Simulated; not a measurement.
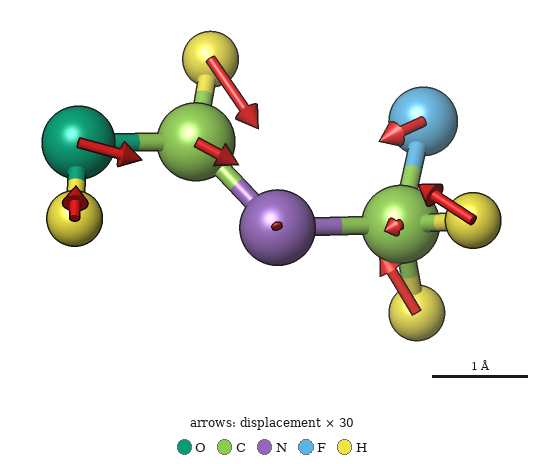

This is a relaxation of C2H4FNO. The starting structure is drawn; red arrows show the displacements, magnified 30 times. The two geometries are superimposed by the best rigid fit.

Style: ball-and-stick. Shown at a tilt.

The start comes from PBE-D4/def2-SVP.

All numbers below come from RKS PBE0-D4/def2-TZVP. Settings: force threshold 0.005 eV/Å; at most 150 steps.

Q: What did the optimiser do to the structure, and how much energy did it gain?

A: After 6 geometry steps the energy has fallen by 1.09 kcal/mol. Largest force component: 1.1 eV/Å at the start, 0.0031 eV/Å at the end. The largest move after the best rigid fit is that of an H atom, 0.032 Å. By element the largest moves are H 0.032 Å, O 0.024 Å, F 0.020 Å, C 0.017 Å, N 0.003 Å. Near-neighbour distances that change, for instance: C–H 1.115 → 1.094 Å, C–N 1.275 → 1.256 Å, H–O 0.983 → 0.967 Å, C–F 1.399 → 1.390 Å.

Time and hardware: the PBE0-D4/def2-TZVP relaxation behind this (9 atoms in its input) took 29 s on 2 threads of Arm Neoverse V1. Command: `dft run in.yaml --threads 2 --pin off --events-out ev --progress --plain --max-ram 4352MiB`. The host was shared, and the program was a development build.
